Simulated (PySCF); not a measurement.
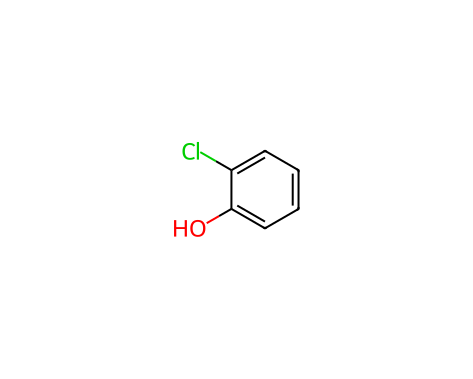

(Drawn from a calculation with PySCF.)

A structural formula.

Give its SMILES.

Answer. Oc1ccccc1Cl

Give the formula, hydrogens included.

Answer. C6H5ClO.

An optimisation with PBE0-D3(BJ)/def2-TZVP gave a structure of which point group?

Answer. Cs.

Time and hardware: the PBE0-D3(BJ)/def2-TZVP geometry optimisation behind this (13 atoms in its input) took 3.4 min of wall time on one thread of AMD EPYC 9R45, with a peak memory of 1.6 GiB. The host was shared, so the time is rough.
